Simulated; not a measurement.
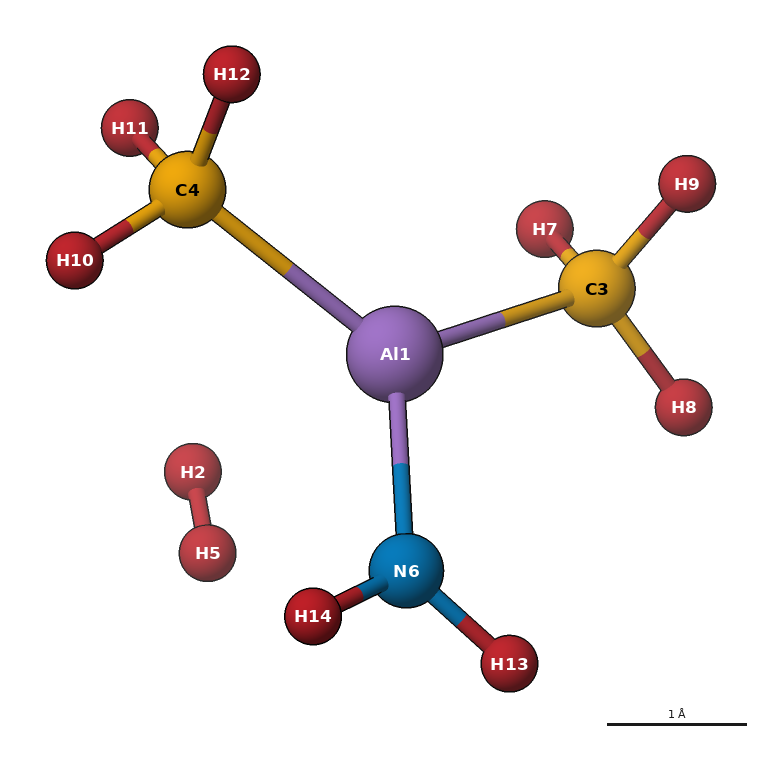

Numbered structure. The geometry was computed by an optimisation with PBE0-D4/def2-TZVP.

Which atoms are bonded, and how long are the bonds?

```
  bond  length (Å)
Al1–C3       1.954
Al1–C4       1.954
Al1–N6       1.777
 H2–H5       0.749
 C3–H7       1.094
 C3–H8       1.093
 C3–H9       1.095
C4–H10       1.093
C4–H11       1.094
C4–H12       1.095
N6–H13       1.007
N6–H14       1.007
```

A run of the PBE0-D4/def2-TZVP calculation behind this (14 atoms in its input) needed 60 s of wall time on 4 threads of Arm Neoverse V1. The host was shared with other jobs. The program was a development build.
